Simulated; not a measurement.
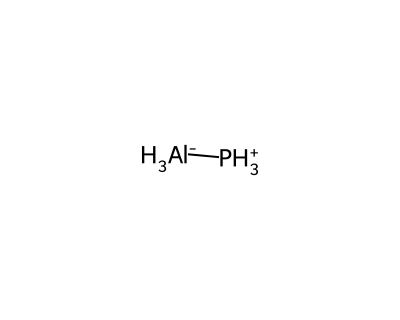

Source: calculation with the program.

### Give its SMILES.

[AlH3-][PH3+]

### What is the molecular formula?

AlH6P.

### An optimisation with PBE-D4/def2-SVP gave a structure of which point group?

C3v.

Time and hardware: the run behind this (8 atoms in its input) needed 8.5 s of wall time on 2 threads (processor not recorded). The program was a development build.
